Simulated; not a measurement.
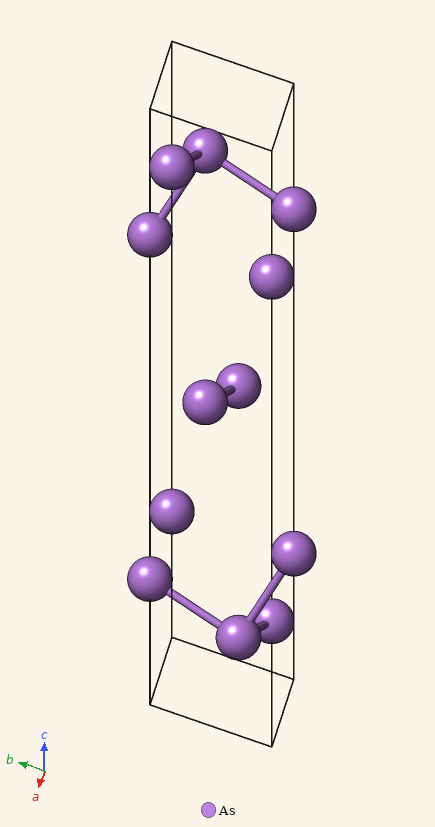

The image is a ball-and-stick drawing of a crystal, viewed from a general direction. One conventional unit cell is framed, with atoms on its boundary repeated.

Question: Determine the atoms per cell.

Answer: 6 (arsenic), counting shared atoms by their share.

Question: What kind of lattice is this?

Answer: Rhombohedral (trigonal R) lattice; the crystal system is trigonal.

Question: Which of the 230 space groups is it?

Answer: R-3m (No. 166), with As on 6c.

Question: Describe the coordination of As.

Answer: Three As in a trigonal pyramidal arrangement.

Question: How far does the bonding extend?

Answer: The contacts within bonding distance build As layers parallel to (001).

The cell started as a structure type known for this element. It was relaxed at fixed volume with the program, DFT r2SCAN, scalar-relativistic, plane waves, PAW.

A run of the r2SCAN fixed-volume relaxation behind this (2 atoms in its input) took 6.9 s (wall time) on 8 threads (processor not recorded). The program was a development build.
